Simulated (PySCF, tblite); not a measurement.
# C8H4F3N: changes of charge

What do calculations give for the changes of charge of C8H4F3N (`N#Cc1ccccc1C(F)(F)F`)?

Programs: tblite 0.8.0 and PySCF 2.14.0, with routines of our own; each step states its level. All values are computed. Atoms count from 0.

### Step 1. The starting structure

16 atoms, charge 0, multiplicity 1; geometry from: start built from the parent or by distance geometry.

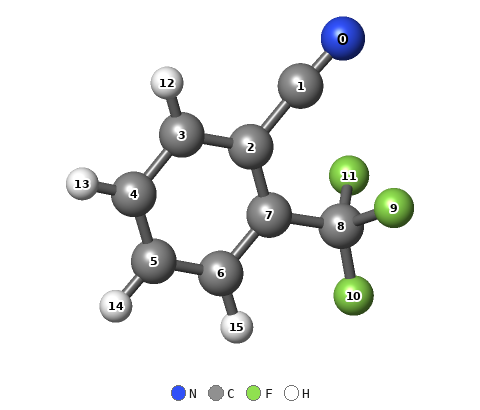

The starting geometry (nitrogen blue, carbon grey, fluorine green, hydrogen white).

### Step 2. Relaxing the molecule with GFN2-xTB

The job: settings as JSON, then the geometry in Å.

```
{"job": {"kind": "relax", "xc": "GFN2-xTB", "basis": "xTB"}, "charge": 0, "multiplicity": 1}
N      1.246500     3.159900     0.470200
C      0.629400     2.178800     0.305800
C     -0.091700     0.936200     0.135000
C     -1.503600     0.955900     0.085900
C     -2.197400    -0.258200    -0.073500
C     -1.473700    -1.415200    -0.254100
C     -0.086200    -1.444600    -0.237200
C      0.598800    -0.247100    -0.030300
C      2.086000    -0.244800    -0.007200
F      2.446500     0.255000     1.253500
F      2.644600    -1.466000    -0.150300
F      2.555500     0.675500    -0.935100
H     -2.062200     1.854400     0.249600
H     -3.260300    -0.214900    -0.106800
H     -2.020500    -2.336100    -0.395300
H      0.473200    -2.370800    -0.333100
```

The run is started by

```
> OMP_NUM_THREADS=1 python redox_run.py task.json out
```

One launch serves the whole session: the jobs run in the order shown.

The program printed:

```text
step      E/eV     max force
  0    -985.94379    3.203
  1    -985.94578    8.832
  2    -986.15756    1.920
  3    -986.22648    1.027
  4    -986.25660    0.352
  5    -986.26949    0.332
  6    -986.27414    0.179
  7    -986.27758    0.172
  8    -986.28038    0.139
  9    -986.28269    0.125
 10    -986.28437    0.094
 11    -986.28567    0.086
 12    -986.28665    0.101
 13    -986.28734    0.093
 14    -986.28788    0.071
 15    -986.28846    0.068
 16    -986.28926    0.092
 17    -986.29031    0.104
 18    -986.29135    0.074
 19    -986.29206    0.055
 20    -986.29246    0.047
 21    -986.29275    0.046
 22    -986.29296    0.034
 23    -986.29308    0.021
 24    -986.29315    0.023
 25    -986.29321    0.023
 26    -986.29326    0.016
 27    -986.29328    0.012
 28    -986.29330    0.012
 29    -986.29332    0.013
 30    -986.29335    0.015
 31    -986.29337    0.012
 32    -986.29339    0.012
 33    -986.29341    0.009
```

Step by step: (not every step is listed)

```tsv
step	energy from step 0 (eV)	largest force (eV/Å)
0	0.0000	3.2026
1	-0.0020	8.8321
2	-0.2138	1.9196
3	-0.2827	1.0271
4	-0.3128	0.3522
5	-0.3257	0.3323
6	-0.3303	0.1787
7	-0.3338	0.1718
8	-0.3366	0.1391
10	-0.3406	0.0945
12	-0.3429	0.1011
14	-0.3441	0.0712
16	-0.3455	0.0924
18	-0.3476	0.0742
20	-0.3487	0.0473
22	-0.3492	0.0341
24	-0.3494	0.0227
26	-0.3495	0.0161
28	-0.3495	0.0121
29	-0.3495	0.0131
30	-0.3496	0.0149
31	-0.3496	0.0118
32	-0.3496	0.0121
33	-0.3496	0.0095
```

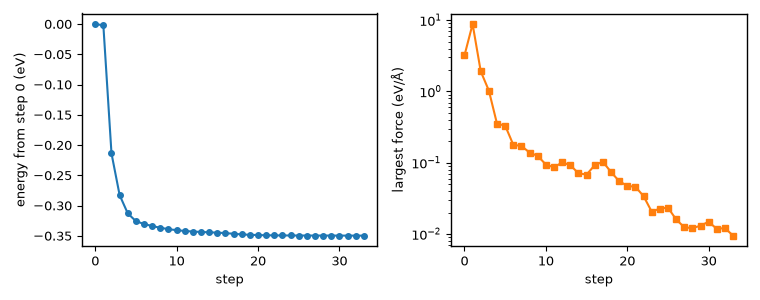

Energy and largest force along the relaxation.

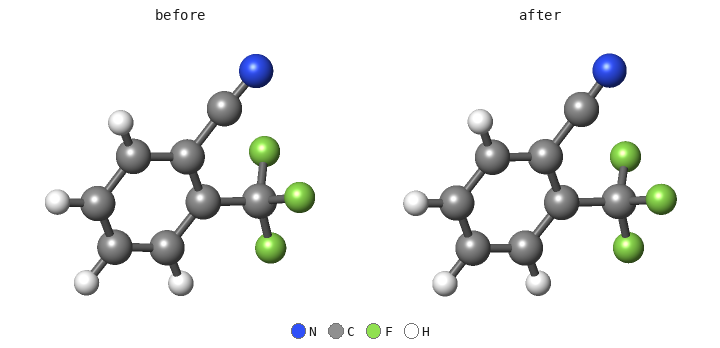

The geometry before (left) and after (right).

Distances of close pairs at the start and the end, largest changes first:

```tsv
bond	before (Å)	after (Å)	change (Å)
C8–F9	1.403	1.343	-0.060
C8–F11	1.389	1.343	-0.046
C1–C2	1.447	1.417	-0.029
N0–C1	1.171	1.145	-0.026
C3–C4	1.407	1.383	-0.025
C2–C7	1.380	1.400	+0.020
C2–C3	1.413	1.394	-0.019
C7–C8	1.487	1.505	+0.018
```

The end geometry stands in the next job.

### Step 3. Infrared spectrum with GFN2-xTB

The job: settings as JSON, then the geometry in Å.

```
{"job": {"kind": "ir", "xc": "GFN2-xTB", "basis": "xTB"}, "charge": 0, "multiplicity": 1}
N      1.100887     3.192745     0.482640
C      0.580825     2.184964     0.326623
C     -0.103139     0.958603     0.133608
C     -1.496771     0.955106     0.101370
C     -2.179135    -0.232497    -0.087447
C     -1.483571    -1.419948    -0.248569
C     -0.098027    -1.429142    -0.218142
C      0.594085    -0.245006    -0.026318
C      2.098706    -0.230136     0.020893
F      2.563821     0.206268     1.203283
F      2.631281    -1.446384    -0.166221
F      2.631773     0.564351    -0.921266
H     -2.026924     1.886879     0.226479
H     -3.257866    -0.230835    -0.110810
H     -2.017938    -2.344899    -0.397499
H      0.446796    -2.352179    -0.341445
```

The program printed:

```text
mode    cm-1     km/mol
  1      36.1      0.15
  2      96.1      0.23
  3     107.2      1.85
  4     139.5      3.66
  5     195.0      4.41
  6     287.6      1.22
  7     306.0      9.31
  8     350.0      1.82
  9     352.7      5.93
 10     438.7      2.15
 11     462.7      4.49
 12     514.9      1.53
 13     539.8     21.15
 14     553.0      0.72
 15     574.0      1.72
 16     606.6     27.74
 17     705.6      0.08
 18     721.5      1.18
 19     781.6      0.74
 20     782.9     33.00
 21     888.7      0.26
 22     923.8      1.05
 23     934.1      0.00
 24    1017.2     83.36
 25    1046.2    318.60
 26    1060.8    194.16
 27    1094.2      9.19
 28    1132.7     62.58
 29    1180.6      3.69
 30    1216.8     45.20
 31    1243.7     13.17
 32    1261.8    102.02
 33    1319.8      0.78
 34    1425.6      0.66
 35    1460.8      5.02
 36    1569.3      1.95
 37    1587.5      2.31
 38    2382.5    139.18
 39    3096.1      1.27
 40    3102.2      4.22
 41    3107.2     13.04
 42    3113.3     12.58
ZPE 261.481  H(298)-E 290.693  G(298)-E 168.039 kJ/mol  S 411.38 J/(mol K)
```

Which atoms move in the most intense modes:

```tsv
cm⁻¹	km/mol	atoms
783	33.0	H14 25 %, H13 24 %, H12 14 %, H15 13 %
1017	83.4	C7 23 %, C8 21 %, C3 17 %
1046	318.6	C8 74 %, F9 13 %, F11 11 %
1061	194.2	C8 68 %, F10 12 %
1133	62.6	H13 20 %, C8 18 %, H14 13 %, C6 13 %
1217	45.2	C2 26 %, C8 15 %, H15 13 %, H13 11 %
1262	102.0	H15 26 %, C7 23 %, C8 19 %
2382	139.2	C1 60 %, N0 39 %
```

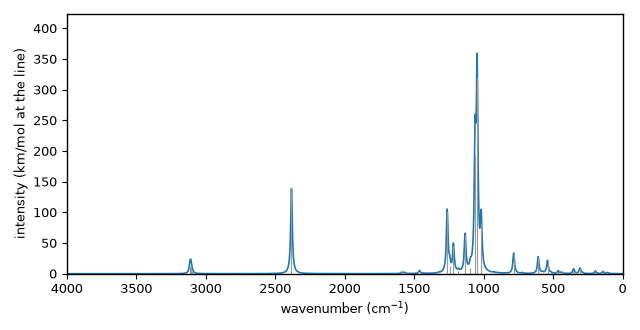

The infrared spectrum from these modes, unscaled. Lines are broadened to a width of 14 cm⁻¹ (Lorentzian).

### Step 4. Optimising the geometry at PBE0-D3(BJ)/ma-def2-SVP

Settings changed since step 3:

```diff
@@ -1,2 +1,2 @@
-{"job": {"kind": "ir", "xc": "GFN2-xTB", "basis": "xTB"}, "charge": 0, "multiplicity": 1}
+{"job": {"xc": "PBE0", "basis": "ma-def2-SVP", "d3": "d3bj", "grid": 1, "kind": "geom"}, "charge": 0, "multiplicity": 1}
 N      1.100887     3.192745     0.482640
```

The program printed:

```text
step   0  E = -660.37268452  max force = 0.030860
step   1  E = -660.37426876  max force = 0.007066
step   2  E = -660.37461469  max force = 0.004441
step   3  E = -660.37465461  max force = 0.004599
step   4  E = -660.37469502  max force = 0.001421
step   5  E = -660.37470379  max force = 0.000685
step   6  E = -660.37471489  max force = 0.000862
step   7  E = -660.37473960  max force = 0.001004
step   8  E = -660.37474317  max force = 0.000481
step   9  E = -660.37475337  max force = 0.000123
optimisation converged
```

Wall time 4.6 min (1 thread of Intel Xeon Platinum 8488C, shared host); peak memory 1.4 GiB.

Along the way:

```tsv
step	energy from step 0 (eV)	largest force component (eV/Å)
0	0.0000	1.5869
1	-0.0431	0.3633
2	-0.0525	0.2284
3	-0.0536	0.2365
4	-0.0547	0.0731
5	-0.0549	0.0352
6	-0.0552	0.0443
7	-0.0559	0.0516
8	-0.0560	0.0247
9	-0.0563	0.0063
```

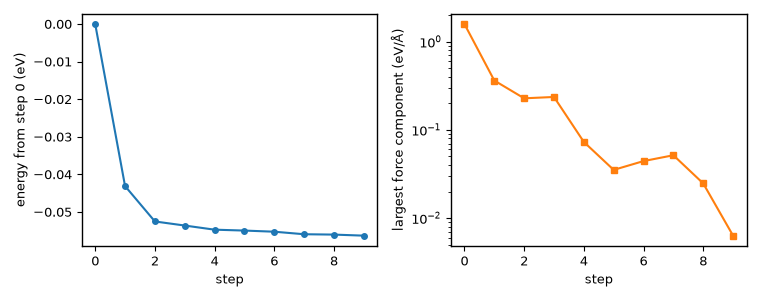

Energy and force, step by step.

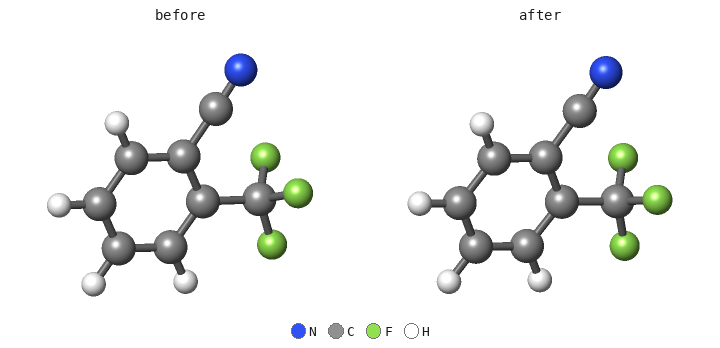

The geometry before (left) and after (right).

Distances of close pairs at the start and the end, largest changes first:

```tsv
bond	before (Å)	after (Å)	change (Å)
C1–C2	1.417	1.434	+0.016
N0–C1	1.145	1.158	+0.014
C5–H14	1.079	1.092	+0.013
C4–H13	1.079	1.092	+0.013
C3–H12	1.079	1.091	+0.012
C6–H15	1.079	1.090	+0.012
C3–C4	1.383	1.392	+0.009
C5–C6	1.386	1.395	+0.009
```

The next job starts from the end point, and lists it.

```tsv
at the end point	value
rotational constants (GHz, main isotopes)	1.309, 0.937, 0.604
dipole moment (D)	6.09
```

### Step 5. Single point (C₈H₄F₃N): wB97X-D3(BJ)/ma-def2-SVP

Geometry: PBE0-D3(BJ)/ma-def2-SVP.

The job: settings as JSON, then the geometry in Å.

```
{"job": {"kind": "sp", "xc": "wB97X", "basis": "ma-def2-SVP", "d3": "d3bj", "grid": 2}, "charge": 0, "multiplicity": 1}
N      1.172478     3.187465     0.671426
C      0.642749     2.179277     0.459678
C     -0.063659     0.958409     0.203622
C     -1.464255     0.985690     0.225830
C     -2.191932    -0.175625    -0.015597
C     -1.528112    -1.370204    -0.281502
C     -0.134065    -1.406382    -0.306842
C      0.604068    -0.252118    -0.066444
C      2.114261    -0.300487    -0.086819
F      2.626800     0.025254     1.104399
F      2.561271    -1.521568    -0.394580
F      2.618528     0.548804    -0.986311
H     -1.971797     1.928680     0.435160
H     -3.283171    -0.144212     0.004961
H     -2.095164    -2.283891    -0.471026
H      0.388794    -2.340307    -0.515298
```

The program printed:

```text
coarse grid: 15488 points
cycle   1  E = -660.9125021316  dE =  2.682e+00  |g| = 1.052e+00  |ddm| = 1.051e+01
cycle   2  E = -660.8444756419  dE =  6.803e-02  |g| = 1.298e+00  |ddm| = 5.322e+00
cycle   3  E = -661.1449396914  dE = -3.005e-01  |g| = 1.598e-01  |ddm| = 2.971e+00
cycle   4  E = -661.1493651620  dE = -4.425e-03  |g| = 8.146e-02  |ddm| = 5.691e-01
cycle   5  E = -661.1507297726  dE = -1.365e-03  |g| = 1.682e-02  |ddm| = 1.986e-01
cycle   6  E = -661.1507886322  dE = -5.886e-05  |g| = 3.563e-03  |ddm| = 6.492e-02
cycle   7  E = -661.1507923303  dE = -3.698e-06  |g| = 1.472e-03  |ddm| = 1.894e-02
final grid: 156960 points
cycle   8  E = -661.2369874448  dE = -3.060e-05  |g| = 4.778e-03  |ddm| = 2.221e-01
cycle   9  E = -661.2369886396  dE = -1.195e-06  |g| = 4.175e-03  |ddm| = 2.474e-02
cycle  10  E = -661.2369913065  dE = -2.667e-06  |g| = 3.626e-04  |ddm| = 1.344e-02
cycle  11  E = -661.2369913343  dE = -2.778e-08  |g| = 1.400e-04  |ddm| = 1.556e-03
cycle  12  E = -661.2369913403  dE = -6.029e-09  |g| = 4.888e-05  |ddm| = 8.709e-04
converged SCF energy = -661.2369913403
```

Wall time 31 s (1 thread of Intel Xeon Platinum 8488C, shared host); peak memory 1.1 GiB.

Orbitals, density, ELF and potential are computed afterwards from the orbital file.

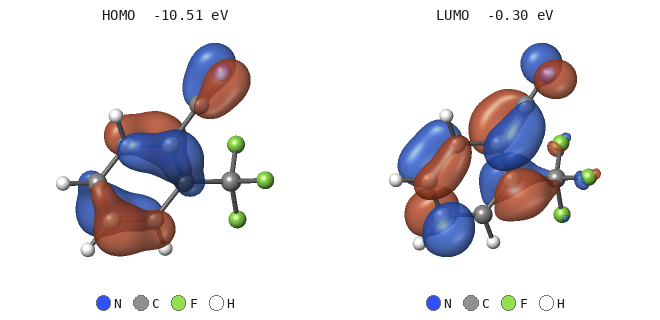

wB97X/ma-def2-SVP orbitals near the gap, drawn at the value that encloses 70 % of each; the two colours are the two signs.

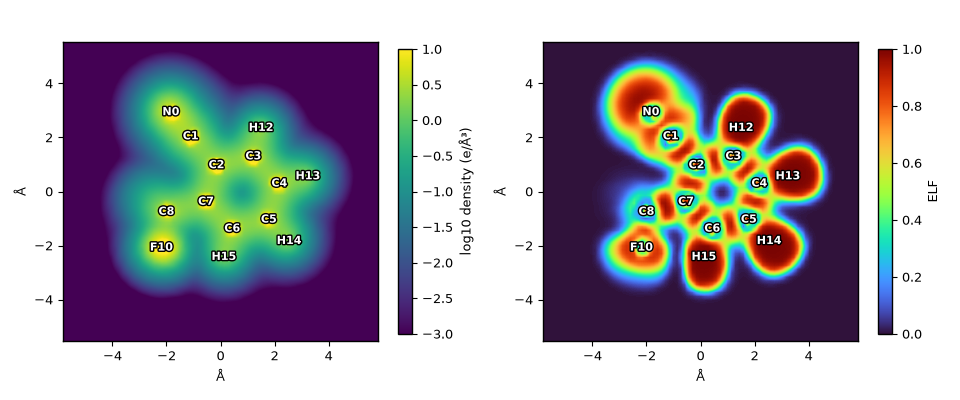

Density (left) and ELF (right) in a plane through or near 14 of the atoms.

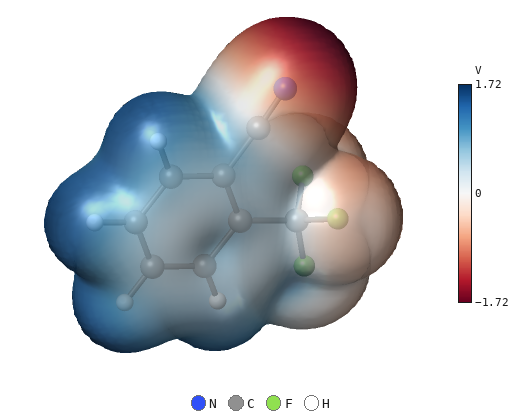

Electrostatic potential on the surface of density 0.002 e/bohr³; red is low, blue high. It runs from -1.72 V near N0 to 1.52 V near H14.

### Step 6. Single point (C₈H₄F₃N− (doublet)): wB97X-D3(BJ)/ma-def2-SVP

Geometry: PBE0-D3(BJ)/ma-def2-SVP, that of another charge or spin state.

Settings changed since step 5:

```diff
@@ -1,2 +1,2 @@
-{"job": {"kind": "sp", "xc": "wB97X", "basis": "ma-def2-SVP", "d3": "d3bj", "grid": 2}, "charge": 0, "multiplicity": 1}
+{"job": {"kind": "sp", "xc": "wB97X", "basis": "ma-def2-SVP", "d3": "d3bj", "grid": 2}, "charge": -1, "multiplicity": 2}
 N      1.172478     3.187465     0.671426
```

The program printed:

```text
final grid: 156960 points
cycle   1  E = -661.2427372557  dE = -1.459e-02  |g| = 1.560e-01  |ddm| = 1.318e+00
cycle   2  E = -661.2420829914  dE =  6.543e-04  |g| = 1.716e-01  |ddm| = 9.519e-01
cycle   3  E = -661.2554441968  dE = -1.336e-02  |g| = 3.323e-02  |ddm| = 3.860e-01
cycle   4  E = -661.2559698259  dE = -5.256e-04  |g| = 7.704e-03  |ddm| = 8.395e-02
cycle   5  E = -661.2560794045  dE = -1.096e-04  |g| = 4.539e-03  |ddm| = 5.836e-02
cycle   6  E = -661.2561314658  dE = -5.206e-05  |g| = 1.892e-03  |ddm| = 4.209e-02
cycle   7  E = -661.2561411624  dE = -9.697e-06  |g| = 1.187e-03  |ddm| = 1.179e-02
cycle   8  E = -661.2561451119  dE = -3.949e-06  |g| = 5.443e-04  |ddm| = 7.650e-03
cycle   9  E = -661.2561465703  dE = -1.458e-06  |g| = 2.775e-04  |ddm| = 5.175e-03
cycle  10  E = -661.2561469390  dE = -3.688e-07  |g| = 1.751e-04  |ddm| = 2.366e-03
cycle  11  E = -661.2561470846  dE = -1.455e-07  |g| = 9.804e-05  |ddm| = 1.818e-03
cycle  12  E = -661.2561471388  dE = -5.424e-08  |g| = 6.730e-05  |ddm| = 1.028e-03
cycle  13  E = -661.2561471763  dE = -3.748e-08  |g| = 5.781e-05  |ddm| = 7.972e-04
cycle  14  E = -661.2561472028  dE = -2.648e-08  |g| = 4.735e-05  |ddm| = 6.649e-04
cycle  15  E = -661.2561472345  dE = -3.171e-08  |g| = 3.540e-05  |ddm| = 1.038e-03
cycle  16  E = -661.2561472502  dE = -1.571e-08  |g| = 2.199e-05  |ddm| = 7.995e-04
cycle  17  E = -661.2561472578  dE = -7.644e-09  |g| = 1.272e-05  |ddm| = 7.015e-04
converged SCF energy = -661.2561472578
```

Wall time 73 s (1 thread of Intel Xeon Platinum 8488C, shared host); peak memory 1.5 GiB.

### Step 7. Geometry optimisation with GFN2-xTB

This step treats C₈H₄F₃N− (doublet), labelled `[N-]=[C]c1ccccc1C(F)(F)F` (the label fixes atoms and charge, not where charge and spin sit).

The job: settings as JSON, then the geometry in Å.

```
{"job": {"kind": "relax", "xc": "GFN2-xTB", "basis": "xTB"}, "charge": -1, "multiplicity": 2}
N      1.188700     3.181300     0.666100
C      0.632000     2.187900     0.436700
C     -0.046200     0.950800     0.206800
C     -1.466700     1.000300     0.205200
C     -2.195200    -0.179500    -0.004300
C     -1.539100    -1.371900    -0.290300
C     -0.133600    -1.400600    -0.317800
C      0.615500    -0.243100    -0.061400
C      2.123300    -0.307300    -0.088000
F      2.617400     0.022600     1.109700
F      2.554400    -1.525500    -0.401500
F      2.610100     0.542100    -0.986400
H     -1.983000     1.931000     0.451800
H     -3.275800    -0.146100    -0.003900
H     -2.102600    -2.267000    -0.470500
H      0.382400    -2.338400    -0.494300
```

The program printed:

```text
step      E/eV     max force
  0    -991.52104    4.164
  1    -991.69628    5.205
  2    -991.81187    3.526
  3    -991.86505    0.931
  4    -991.88654    0.306
  5    -991.89155    0.162
  6    -991.89487    0.133
  7    -991.89577    0.082
  8    -991.89656    0.057
  9    -991.89714    0.078
 10    -991.89749    0.049
 11    -991.89770    0.036
 12    -991.89787    0.031
 13    -991.89799    0.035
 14    -991.89805    0.022
 15    -991.89808    0.017
 16    -991.89811    0.022
 17    -991.89816    0.031
 18    -991.89823    0.029
 19    -991.89829    0.019
 20    -991.89833    0.018
 21    -991.89837    0.021
 22    -991.89841    0.023
 23    -991.89845    0.014
 24    -991.89847    0.010
```

Relaxation path:

```tsv
step	energy from step 0 (eV)	largest force (eV/Å)
0	0.0000	4.1639
1	-0.1752	5.2051
2	-0.2908	3.5259
3	-0.3440	0.9311
4	-0.3655	0.3062
5	-0.3705	0.1616
6	-0.3738	0.1326
7	-0.3747	0.0816
8	-0.3755	0.0572
9	-0.3761	0.0781
10	-0.3764	0.0490
11	-0.3767	0.0357
12	-0.3768	0.0315
13	-0.3770	0.0355
14	-0.3770	0.0222
15	-0.3770	0.0169
16	-0.3771	0.0222
17	-0.3771	0.0305
18	-0.3772	0.0294
19	-0.3773	0.0194
20	-0.3773	0.0176
21	-0.3773	0.0211
22	-0.3774	0.0229
23	-0.3774	0.0139
24	-0.3774	0.0095
```

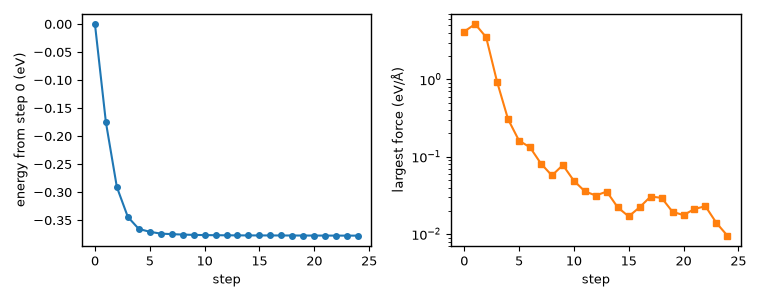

Energy and force, step by step.

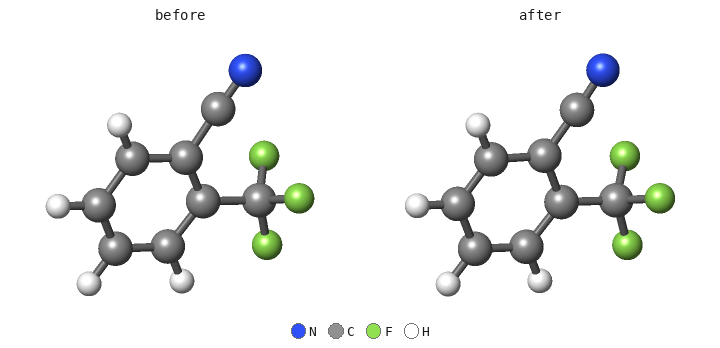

Before and after, at one scale.

Close pairs (by a distance rule), those that changed most:

```tsv
bond	before (Å)	after (Å)	change (Å)
C2–C7	1.391	1.458	+0.067
C1–C2	1.429	1.374	-0.055
C7–C8	1.509	1.466	-0.043
C3–C4	1.402	1.360	-0.042
C8–F11	1.329	1.366	+0.038
C4–C5	1.391	1.424	+0.033
C8–F9	1.337	1.370	+0.033
C8–F10	1.330	1.359	+0.030
```

The next job starts from the end point, and lists it.

### Step 8. Vibrational analysis with GFN2-xTB

The job: settings as JSON, then the geometry in Å.

```
{"job": {"kind": "ir", "xc": "GFN2-xTB", "basis": "xTB"}, "charge": -1, "multiplicity": 2}
N      1.153281     3.187464     0.664456
C      0.623962     2.168296     0.452392
C     -0.058863     1.000472     0.210575
C     -1.479142     0.986534     0.222763
C     -2.191177    -0.148682    -0.011180
C     -1.525720    -1.377767    -0.283938
C     -0.147892    -1.404941    -0.305433
C      0.606123    -0.266768    -0.070318
C      2.071549    -0.308339    -0.088691
F      2.673804     0.016069     1.097976
F      2.587210    -1.529058    -0.391548
F      2.662679     0.532739    -0.988878
H     -1.985917     1.922698     0.428973
H     -3.274783    -0.130269     0.004804
H     -2.098587    -2.274986    -0.470447
H      0.365070    -2.336789    -0.513672
```

The program printed:

```text
mode    cm-1     km/mol
  1      31.2      0.07
  2      77.4      1.15
  3     105.3      3.61
  4     137.7      4.85
  5     198.1      5.34
  6     277.3      2.86
  7     300.6      7.44
  8     343.9      0.44
  9     348.2      1.67
 10     405.0      1.39
 11     442.5     16.80
 12     458.9      9.93
 13     510.6      1.09
 14     514.8      2.46
 15     570.6      2.94
 16     583.6      0.57
 17     595.1     34.47
 18     685.6     17.72
 19     697.1      2.45
 20     777.9      1.14
 21     784.7      2.43
 22     874.8    103.48
 23     887.6     19.15
 24     900.0    244.13
 25     927.9    275.80
 26     986.6    148.59
 27    1042.1     19.25
 28    1126.4    130.57
 29    1156.4     73.02
 30    1202.2     15.92
 31    1231.5    170.18
 32    1280.9     42.44
 33    1325.2     31.11
 34    1387.8     12.73
 35    1447.1     18.52
 36    1480.0    104.59
 37    1570.7     13.47
 38    2254.1    759.02
 39    3013.8     44.68
 40    3030.3      3.48
 41    3032.4    240.56
 42    3058.7    167.96
ZPE 251.589  H(298)-E 281.944  G(298)-E 155.592 kJ/mol  S 423.79 J/(mol K)
```

Which atoms move in the most intense modes:

```tsv
cm⁻¹	km/mol	atoms
900	244.1	C8 52 %, H15 24 %
928	275.8	C8 66 %, F11 12 %
987	148.6	C8 38 %, F10 19 %, C7 16 %, C3 12 %
1126	130.6	C8 20 %, H13 17 %, H14 14 %, C2 12 %
1232	170.2	C7 32 %, C8 24 %, H14 23 %
2254	759.0	C1 63 %, N0 34 %
3032	240.6	H12 53 %, H13 20 %, H15 18 %
3059	168.0	H14 75 %
```

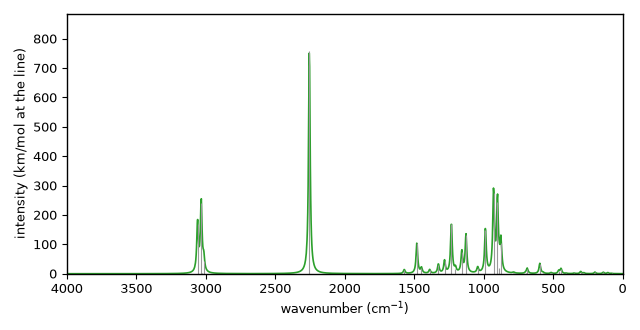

The infrared spectrum from these modes, unscaled. Lines are broadened to a width of 14 cm⁻¹ (Lorentzian).

(Continued in part 2 of 2.)
